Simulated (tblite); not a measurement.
# Run report: C₃H₉As, molecular dynamics

- system: C₃H₉As (trimethyl arsine), SMILES C[As](C)C
- method: GFN2-xTB Langevin dynamics, gas phase (tblite 0.8.0)

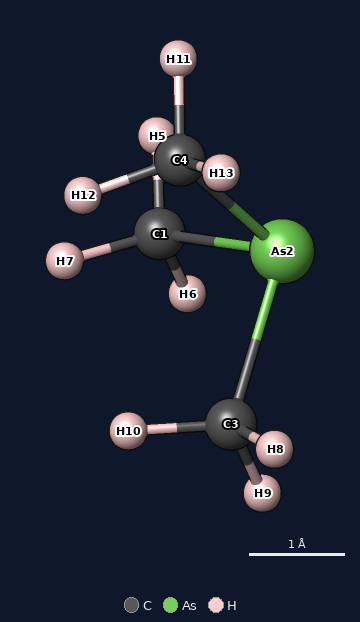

*The structure as given in the input (ball-and-stick view, seen at an oblique angle; atoms are numbered from 1 in the order of the input).*

### Key numbers

- outcome: finished
- mean temperature over the second half: 768 K
- trajectory: 25 frames kept, 12600 fs
- hardware: 1 CPU thread, shared host
- wall time: 26 s
- peak memory: 0.39 GiB

### Input
```
{"job": {"dt": 1.5, "steps": 8000, "equilibration": 400, "friction": 0.005, "h_mass": 4.0, "temperature": 800, "xc": "GFN2-xTB", "basis": "xTB", "kind": "md"}, "charge": 0, "multiplicity": 1}
C     -0.284846     1.674605    -0.279181
As     0.014666    -0.028522    -1.232648
C     -1.309986    -1.086486    -0.220176
C      1.593371    -0.592178    -0.188996
H      0.489273     2.394631    -0.541080
H     -1.248014     2.099382    -0.558777
H     -0.269789     1.522114     0.798949
H     -1.197330    -2.146615    -0.443139
H     -2.320553    -0.790032    -0.497858
H     -1.185085    -0.939703     0.851617
H      2.454876     0.022656    -0.446139
H      1.403793    -0.498663     0.879297
H      1.842072    -1.629243    -0.410243
```

The first line tells a small driver script what to run in tblite; the rest is the geometry in Å.

Launch command:
```bash
OMP_NUM_THREADS=1 python <driver script> task.json out
```

### The program's output
```
t/fs     T/K   E - E0/eV
     0.0    893.2    -0.0000
   525.0    420.8     1.2300
  1050.0    835.0     0.8714
  1575.0    650.1     1.0219
  2100.0    751.9     1.4504
  2625.0    972.1     1.3877
  3150.0    783.8     1.2719
  3675.0    798.5     1.5825
  4200.0    614.9     1.4830
  4725.0    725.7     1.2817
  5250.0    756.7     1.0179
  5775.0    670.6     1.2367
  6300.0    985.9     1.0474
  6825.0    748.2     0.9949
  7350.0    660.1     1.4485
  7875.0    762.6     1.0914
  8400.0    932.2     0.7740
  8925.0    949.4     1.2041
  9450.0    734.2     1.4011
  9975.0    757.5     0.8479
 10500.0    492.0     0.9545
 11025.0    785.4     1.3034
 11550.0    603.1     1.4545
 12075.0    762.9     1.2896
 12600.0    812.0     0.8136
```

### Trajectory as extended XYZ (Å, eV, eV/Å), 16 of the 25 frames kept, from step=0 to step=8400
```
13
Properties=species:S:1:pos:R:3:forces:R:3 step=0 time_fs=0.0 energy=-363.52824 temperature=893.2
C    -0.2848    1.6746   -0.2792    0.0000  -0.0020  -0.0010
As    0.0147   -0.0285   -1.2326    0.0020  -0.0020   0.0000
C    -1.3100   -1.0865   -0.2202   -0.0030   0.0010   0.0010
C     1.5934   -0.5922   -0.1890    0.0010   0.0010   0.0020
H     0.4893    2.3946   -0.5411   -0.0010   0.0000   0.0000
H    -1.2480    2.0994   -0.5588    0.0010   0.0000   0.0000
H    -0.2698    1.5221    0.7989   -0.0010  -0.0010   0.0000
H    -1.1973   -2.1466   -0.4431    0.0020   0.0010  -0.0010
H    -2.3206   -0.7900   -0.4979   -0.0020   0.0000   0.0000
H    -1.1851   -0.9397    0.8516    0.0020   0.0010   0.0000
H     2.4549    0.0227   -0.4461    0.0000  -0.0010   0.0000
H     1.4038   -0.4987    0.8793    0.0000   0.0000  -0.0010
H     1.8421   -1.6292   -0.4102   -0.0010   0.0010  -0.0010
13
Properties=species:S:1:pos:R:3:forces:R:3 step=700 time_fs=1050.0 energy=-362.65682 temperature=835.0
C     2.2946   -0.7106    1.7165   -0.2830   4.0080   0.9680
As    1.5738    0.3150   -0.0241    1.1400  -2.5660   0.2060
C     0.5857    1.8219    0.6656    0.1310  -0.0640  -0.8180
C     0.1292   -1.0795   -0.3623    1.1400  -0.5460   1.8950
H     2.2930   -1.7512    1.6312    0.4850  -1.1240  -0.3640
H     3.2669   -0.1784    2.0271   -0.9340  -1.3230  -0.7780
H     1.6457   -0.4326    2.6026    0.1580  -0.3380  -1.0010
H    -0.2835    1.9298    0.0192    0.0200   0.3750  -0.0110
H     1.2457    2.7090    0.6096   -0.6990  -0.4090   0.4950
H     0.2516    1.4771    1.6073   -0.2940   0.5700   1.2160
H    -0.6763   -0.6371   -0.8209   -1.9900   1.2380  -0.7740
H     0.4595   -1.8017   -1.0679    0.7700  -0.6380  -0.5810
H    -0.2204   -1.6754    0.5210    0.3570   0.8180  -0.4530
13
Properties=species:S:1:pos:R:3:forces:R:3 step=1050 time_fs=1575.0 energy=-362.50636 temperature=650.1
C     2.0002    0.2019   -0.1838    0.6670  -0.0490   2.7970
As    1.4613    2.0681   -0.1155    0.8440   0.3560  -1.3130
C    -0.1680    1.7773    0.8705   -2.0270  -0.4360  -2.8540
C     0.6472    1.8426   -1.9108    2.7520   1.0170  -0.8030
H     2.8610   -0.0297   -0.7990   -0.1650  -0.0480  -0.0390
H     2.3049    0.1562    0.9058    0.4130  -0.7270  -0.7760
H     1.1945   -0.5209   -0.2108   -0.1090  -0.0480  -0.6830
H    -1.0955    2.3537    0.4776    1.4420  -0.8110   0.2530
H    -0.0832    2.0718    1.8475    0.2280   0.1050   2.4120
H    -0.3212    0.6950    0.6655   -0.5010   0.6790   0.8530
H     1.3682    1.3865   -2.6956   -1.0180   0.7070   1.3140
H    -0.1445    1.1888   -1.7245   -1.4630  -0.3550  -0.3870
H     0.5182    2.8955   -2.1526   -1.0640  -0.3890  -0.7750
13
Properties=species:S:1:pos:R:3:forces:R:3 step=1750 time_fs=2625.0 energy=-362.14054 temperature=972.1
C     0.8681   -1.6482   -0.7912    0.8020  -0.2430   0.7940
As    1.6410    0.1642   -0.7829    1.5880  -0.8770  -0.7050
C    -0.0024    1.0496   -0.6242    1.3980   4.1070  -1.8980
C     2.1005    0.5757   -2.6942   -0.7800  -0.1440  -2.6630
H     1.6173   -2.3449   -0.3154   -1.1960   0.5830   0.3450
H    -0.1500   -1.5702   -0.3757    0.7430  -0.5240   0.3030
H     0.7910   -2.0763   -1.7426   -0.3330  -0.2970  -1.6980
H    -0.5131    1.2469   -1.5632   -0.9870  -1.2330   0.2610
H     0.4263    2.1522   -0.6269   -0.7270  -1.0980   0.9690
H    -0.4420    0.8505    0.2985   -1.2750  -0.0920   0.8500
H     1.4227    0.9769   -3.5615   -0.0510  -0.1590   2.1200
H     2.8986    1.3057   -2.6984    0.4030   0.0380   0.2370
H     2.4411   -0.2902   -3.3041    0.4160  -0.0620   1.0840
13
Properties=species:S:1:pos:R:3:forces:R:3 step=2100 time_fs=3150.0 energy=-362.25631 temperature=783.8
C     3.5826   -2.1381   -1.4312   -0.4820   3.7690   0.0020
As    2.8193   -1.1274    0.3496    2.3900   0.4730  -1.8860
C     0.9729   -0.6037    0.0343   -0.6890  -0.1390  -1.3340
C     3.7525    0.5263   -0.5166   -3.7510  -0.3630   1.2140
H     4.5285   -1.6528   -1.7429    0.0280  -0.5230   1.0570
H     3.6781   -3.1069   -1.1291    0.1820  -2.3870  -0.0330
H     3.0309   -1.8737   -2.3361   -0.8510  -0.7930   0.4240
H     0.6335    0.1520    0.7868    0.1840  -0.6560  -0.9520
H     0.3771   -1.5151    0.0720   -0.1800  -0.0980   0.8370
H     0.7607   -0.3605   -1.0434    0.4160   0.7450   0.9790
H     3.5369    1.3986    0.0407   -0.2480   0.9730   1.2590
H     4.7478    0.5322   -0.6585    3.1390  -0.6490  -0.5220
H     3.1971    0.7349   -1.4033   -0.1380  -0.3530  -1.0450
13
Properties=species:S:1:pos:R:3:forces:R:3 step=2800 time_fs=4200.0 energy=-362.04527 temperature=614.9
C     3.5672   -2.6893   -1.8563   -1.7170  -2.2730   2.3440
As    3.6118   -1.5812   -0.1908   -0.7690   0.8060  -0.6340
C     2.1889   -0.2852   -0.9090   -0.0250   0.1810  -0.4150
C     4.8935   -0.4771   -1.0874    1.8210   1.8700   1.3270
H     2.9962   -3.6595   -1.7473    0.9360   0.2090   0.8700
H     3.0538   -2.4391   -2.7003   -1.3200   2.2390  -2.1440
H     4.5339   -2.8986   -2.1577    2.0160  -0.6180  -0.2240
H     2.3290   -0.2953   -2.0311   -0.5580  -0.2370   1.1800
H     1.9954    0.8099   -0.6664    0.7120  -1.5120   0.3710
H     1.3713   -0.8948   -0.5437   -0.9270   0.4330  -0.7030
H     4.9243    0.6030   -0.8369   -0.7320  -0.3140   0.3130
H     5.9550   -0.6783   -0.8986   -0.1850  -0.8100  -0.7990
H     4.4718   -0.5311   -2.0479    0.7490   0.0260  -1.4850
13
Properties=species:S:1:pos:R:3:forces:R:3 step=3500 time_fs=5250.0 energy=-362.51038 temperature=756.7
C     2.9119   -3.7920   -2.0672    2.2800  -0.4600  -1.8710
As    4.3723   -3.2804   -0.8112   -1.3460   0.5710  -0.1740
C     5.8209   -4.4041   -1.5252    0.3430  -0.9830  -1.1170
C     3.3072   -4.2246    0.5773    1.0600  -0.3880   3.0380
H     3.2071   -3.4104   -3.0453    0.1020   0.5590  -0.3160
H     2.8704   -4.8566   -2.3348   -0.3330   0.0330   0.9450
H     2.0044   -3.3273   -1.8626   -1.4820   0.2960   0.6810
H     5.8228   -5.4645   -1.2560   -0.1750   0.1270   0.2900
H     6.7960   -4.0016   -1.2851    0.1390   0.1940   0.5840
H     5.8777   -4.4228   -2.6470   -0.6670   0.2730   0.7320
H     2.3664   -3.7278    1.0929    2.0870  -0.6660  -1.2140
H     3.0695   -5.2005    0.2583   -1.0110  -0.8990  -1.0440
H     4.0441   -4.5990    1.4028   -0.9970   1.3430  -0.5330
13
Properties=species:S:1:pos:R:3:forces:R:3 step=3850 time_fs=5775.0 energy=-362.29154 temperature=670.6
C     2.6911   -3.9079   -1.7259   -1.1920  -0.0070   0.8650
As    4.4716   -2.9749   -2.0253   -0.4700   0.9660   0.3710
C     5.4726   -4.0116   -0.6883    1.4740   1.4020  -0.2940
C     4.3121   -1.2373   -1.0040    3.4200  -0.4960   2.2740
H     1.8650   -3.3566   -0.9752    2.2400  -1.5000  -1.6880
H     2.1749   -4.0828   -2.7054    0.3580   0.4900   0.7570
H     2.9801   -4.9627   -1.3986   -0.6280   1.4070   0.1120
H     5.0047   -3.9507    0.3001    0.0700  -0.8260  -0.4830
H     6.5451   -3.6426   -0.5732   -1.2120  -0.0710  -0.1060
H     5.5967   -4.8996   -1.2849   -0.2720  -1.0490   0.9400
H     3.7249   -0.5751   -1.5077   -2.3070   1.3800  -0.8290
H     4.1974   -1.3013    0.1225   -0.8210  -0.2910  -1.3260
H     5.2897   -0.6041   -0.9750   -0.6600  -1.4060  -0.5930
13
Properties=species:S:1:pos:R:3:forces:R:3 step=4550 time_fs=6825.0 energy=-362.53329 temperature=748.2
C     2.9012   -4.5086   -4.9312    0.0230  -1.6630  -1.6420
As    4.8346   -4.0374   -5.0589    0.1650   3.0140   1.0520
C     5.6633   -5.6685   -4.5653    2.3730   1.5690   2.3010
C     5.0804   -3.0720   -3.1257   -1.1030   0.3570  -1.6690
H     2.8333   -5.5035   -4.4396   -0.1350   0.4790  -0.3590
H     2.3491   -3.8181   -4.3401   -0.4060   0.5790   0.1080
H     2.4269   -4.6188   -6.0288    0.9550   0.3460   2.2990
H     5.4072   -5.9690   -3.5664   -0.1030  -0.3920   0.3120
H     6.7682   -5.7029   -4.6946   -0.5900   0.3130   0.2410
H     5.2812   -6.2283   -5.2844   -1.5960  -3.3810  -2.7570
H     4.2819   -2.2932   -3.0749    0.8410  -0.2020  -0.1480
H     4.7668   -3.8105   -2.4373   -0.0740  -0.8900   0.7550
H     6.0614   -2.6786   -2.8422   -0.3530  -0.1290  -0.4920
13
Properties=species:S:1:pos:R:3:forces:R:3 step=4900 time_fs=7350.0 energy=-362.07974 temperature=660.1
C     2.6810   -4.4913   -6.7661    1.6440  -3.1090  -1.5790
As    4.4823   -5.5755   -6.2493   -1.1790  -0.1530   0.8390
C     3.9773   -7.4966   -5.6613    1.2780   0.3360  -0.2780
C     4.3675   -5.1807   -4.3062    3.3050   2.5450   2.2920
H     2.9371   -3.5827   -6.3541   -0.0250   1.8020   0.7390
H     2.5781   -4.4459   -7.8991   -0.1520  -0.1550   1.6280
H     1.9674   -5.0932   -6.2283   -0.5770   0.3990  -0.2470
H     2.9676   -7.3848   -5.2951    0.0670  -0.4800   0.3690
H     4.7709   -7.7997   -4.9101   -1.2430   0.6820  -0.3600
H     4.0773   -8.2940   -6.3914   -0.4420   0.2510  -0.4590
H     4.7169   -4.0742   -4.0172   -0.6590  -1.3450  -1.2720
H     3.5795   -5.2382   -3.5410   -0.1890  -0.9090  -1.0150
H     5.3434   -5.6674   -3.8586   -1.8260   0.1380  -0.6570
13
Properties=species:S:1:pos:R:3:forces:R:3 step=5600 time_fs=8400.0 energy=-362.75421 temperature=932.2
C     4.5134   -5.1087   -7.1332   -0.5560   0.1410   0.8170
As    6.4036   -5.6522   -7.2136    0.7560   0.0390  -0.8890
C     6.5394   -6.8620   -8.8144    0.0880   1.5910  -0.8780
C     6.4219   -7.0896   -5.8766    0.8370   2.6490   2.4140
H     4.1417   -5.6830   -6.2712   -0.1790   0.6960   0.0860
H     4.2637   -4.0041   -7.0539    0.6050  -1.3300   0.1040
H     3.9462   -5.5062   -7.9391   -0.3420  -0.1540  -0.9880
H     6.2730   -7.8532   -8.7088   -0.2460  -2.2090   1.2520
H     7.5820   -6.8207   -9.1342   -0.0070  -0.0060  -0.0210
H     5.9231   -6.6606   -9.6951    0.0580   1.0880   0.0220
H     6.0758   -8.0456   -6.0699   -0.4500  -1.5710  -0.6650
H     7.4470   -7.0945   -5.3865   -0.9390  -0.3650  -0.7560
H     5.7871   -6.6472   -5.0536    0.3750  -0.5680  -0.4990
13
Properties=species:S:1:pos:R:3:forces:R:3 step=6300 time_fs=9450.0 energy=-362.12712 temperature=734.2
C     9.3350   -4.0729   -7.5915    1.3540   0.6810   2.7480
As    8.9623   -5.8051   -6.5090   -0.7150   0.5910  -0.3800
C     6.9864   -5.9998   -7.0288    1.2530   0.4280  -0.3390
C     8.6387   -4.9754   -4.7158   -1.5970  -0.5230   0.6740
H     8.7554   -4.3015   -8.4247   -0.5550   0.4880  -1.5180
H     8.9823   -3.2233   -6.9497   -0.4030  -0.7190  -0.7780
H    10.4033   -3.7265   -7.7794   -1.1690  -1.2020  -0.1490
H     6.5827   -6.9140   -6.6140   -0.3060   0.5920   1.2170
H     6.7039   -6.1633   -8.0463    0.6060   0.1620  -1.2040
H     6.6886   -4.9726   -6.8122   -0.8850  -0.6660   0.6710
H     7.7978   -4.4325   -4.1738    0.6450   0.4210  -1.9490
H     8.6029   -5.7782   -4.0113    0.6620  -1.3910   0.3640
H     9.5774   -4.5260   -4.6011    1.1110   1.1380   0.6440
13
Properties=species:S:1:pos:R:3:forces:R:3 step=6650 time_fs=9975.0 energy=-362.68029 temperature=757.5
C    10.1071   -5.8374   -7.1224   -0.6680   1.5060   1.5630
As   10.4613   -6.2363   -5.1536    0.8860  -1.2410   0.5590
C     9.1101   -7.6924   -4.5873   -1.6810   1.9020   0.6590
C     9.7048   -4.7215   -4.0751    0.8910   1.1100  -2.1670
H    11.0010   -5.3857   -7.5236    0.3730   0.4020   0.1480
H     9.9614   -6.6886   -7.7224   -0.7140  -1.0070  -0.3820
H     9.2924   -5.0781   -7.1533    0.3510  -0.7390  -0.3830
H     9.2798   -8.2584   -3.6434    0.4660   0.3610  -0.9690
H     8.7010   -8.3059   -5.3753    0.5290  -0.3920  -0.2050
H     8.2146   -7.0316   -4.3284    0.7340  -0.6920  -0.1540
H     8.7609   -4.9534   -3.6770   -1.2090  -0.0550   0.2120
H    10.3342   -4.3652   -3.2805    0.5140  -0.3190   0.3570
H     9.6921   -3.8461   -4.7998   -0.4740  -0.8380   0.7630
13
Properties=species:S:1:pos:R:3:forces:R:3 step=7350 time_fs=11025.0 energy=-362.22483 temperature=785.4
C     9.6947   -5.3747   -6.7439    0.9530  -0.9820  -0.8350
As    9.7103   -6.5109   -5.0904    0.0610   0.3560   0.0300
C     7.9426   -5.8392   -4.5414   -1.0310   1.6630  -1.6310
C    10.7486   -5.5949   -3.6405   -2.9330  -3.0400   1.6540
H     8.8741   -5.8008   -7.3905    0.5860   0.6670   0.7170
H     9.5849   -4.2853   -6.5819    0.1850  -0.7420  -0.2520
H    10.6405   -5.6714   -7.3134   -0.9490   0.9420   0.6030
H     7.3145   -6.7766   -4.4030    0.2340   1.8060   0.5660
H     7.5873   -5.3098   -5.5356    0.1110  -1.2840   1.5940
H     7.9051   -4.8844   -3.8547   -0.0660  -2.4840  -0.4340
H    10.8438   -6.4760   -2.8259   -0.1230   1.9300  -1.4190
H    11.6566   -5.2238   -3.8296    3.3910   0.9450  -0.9570
H    10.1597   -4.7982   -3.2299   -0.4200   0.2220   0.3630
13
Properties=species:S:1:pos:R:3:forces:R:3 step=7700 time_fs=11550.0 energy=-362.07371 temperature=603.1
C     8.0547   -7.0943   -6.1973    0.3540  -0.1970   0.9050
As    8.6204   -8.0944   -4.3511    0.0900   0.8100  -1.0020
C     6.9958   -8.5034   -3.3928   -2.6820  -0.3750   1.2480
C     9.1027   -6.5159   -3.2344    0.7030  -0.9680  -0.1210
H     7.4066   -7.7085   -6.8369    1.0310  -0.7540   0.1310
H     7.4513   -6.1698   -6.3025    0.9960   0.1020   1.0050
H     9.1461   -6.9943   -6.4910   -1.6070   0.1200  -0.5270
H     7.0014   -9.6143   -3.4272   -0.3670   0.4680   0.4380
H     6.0407   -8.2080   -3.9057    0.8960  -0.1950  -0.1970
H     6.6870   -8.1635   -2.3050    1.4680  -0.5660  -1.6920
H     9.7640   -6.7511   -2.3684   -0.9910  -0.2170  -0.2380
H     9.7888   -5.9366   -3.8473   -0.7670   0.8030  -0.0910
H     8.0837   -6.2144   -2.9814    0.8770   0.9700   0.1410
13
Properties=species:S:1:pos:R:3:forces:R:3 step=8400 time_fs=12600.0 energy=-362.71468 temperature=812.0
C     6.6054   -9.4199   -5.4532   -1.6190  -0.6000   0.6210
As    7.1398   -8.0083   -4.1429   -0.4330  -0.7230   0.9260
C     5.1912   -7.5093   -3.7128    1.0410  -0.9720  -1.1590
C     7.5786   -6.4373   -5.1952    0.1880   1.2910  -0.3900
H     6.0757  -10.2513   -4.7860    1.5720   1.1160  -1.2290
H     5.6740   -9.0182   -5.9756    1.6190  -0.4540  -0.2340
H     7.4646   -9.8062   -6.0848   -1.4620   0.3610   0.6820
H     4.9680   -7.8157   -2.7287   -0.1350  -0.0420   1.2850
H     4.5911   -8.1879   -4.3407   -0.0490   0.8330  -0.0400
H     5.0220   -6.4498   -3.8397   -0.2670  -0.0600  -0.1590
H     6.7389   -5.7644   -4.9271    0.5200  -0.0400  -0.7170
H     8.5072   -5.8777   -4.8710   -0.7820  -0.8820  -0.2620
H     7.6481   -6.6028   -6.2898   -0.1920   0.1710   0.6750
```

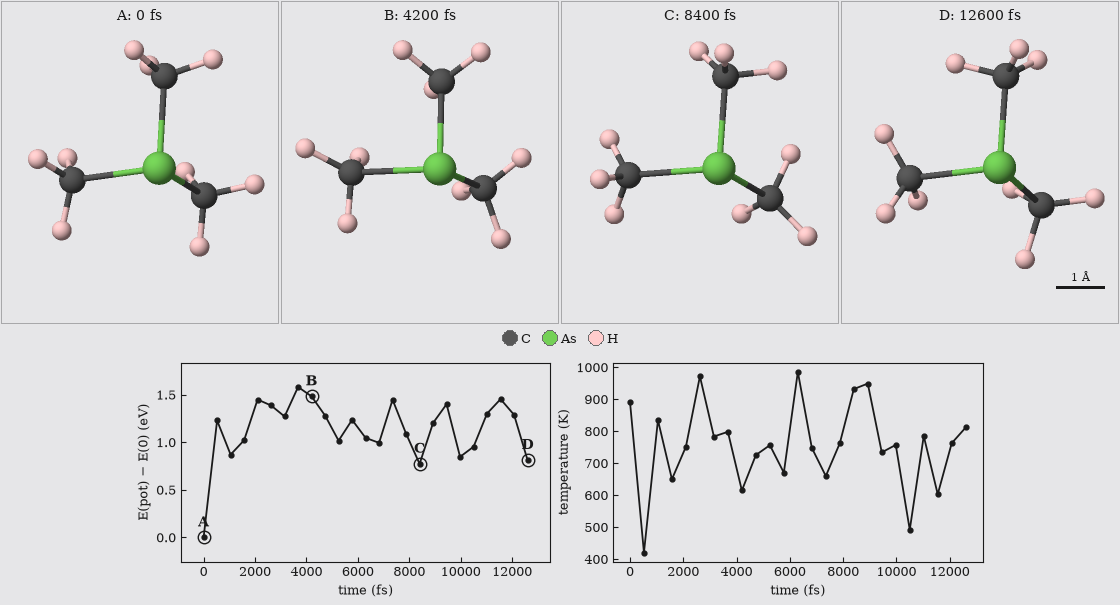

*Frames of the molecular dynamics (ball-and-stick, seen at a tilt) above the curves, on which the letters mark them.*

The trajectory kept here has 25 frames over 12600 fs. The temperature starts at 893 K, ranges from 421 to 986 K and averages 768 K over the second half. The potential energy ends 0.814 eV above its first value. After an unweighted best fit of the last frame on the first, the root-mean-square displacement is 1.41 Å.

Hardware used: one thread of Arm Neoverse V2. The machine was shared with other jobs.
